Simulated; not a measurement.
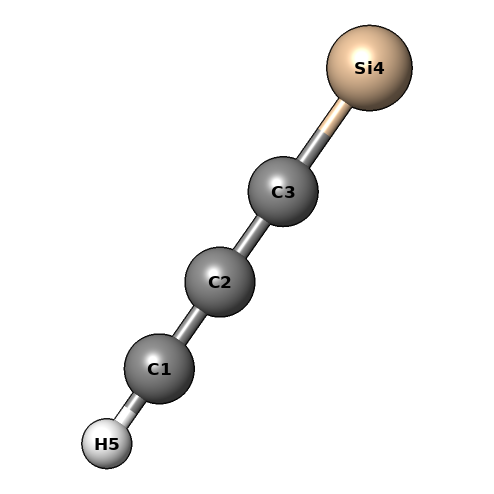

State: charge +1, singlet. Computed geometry: PBE0-D4/def2-TZVP optimisation. No frequency run is at hand to confirm it as a minimum.

Describe the coordination of atom 3.

Answer. C3 has 2 neighbours (C2 at 1.30, Si4 at 1.77 Å); the arrangement is linear.

Describe the coordination of atom 2.

Answer. C2 has 2 neighbours (C1 at 1.24, C3 at 1.30 Å); the arrangement is linear.

What is the geometry at C1?

Answer. C1 has 2 neighbours (C2 at 1.24, H5 at 1.07 Å); the arrangement is linear.

The PBE0-D4/def2-TZVP run behind this (5 atoms in its input) took 1.8 min on 2 threads of AMD EPYC 7B13. The host was shared, so the time is rough. The program was a development build.
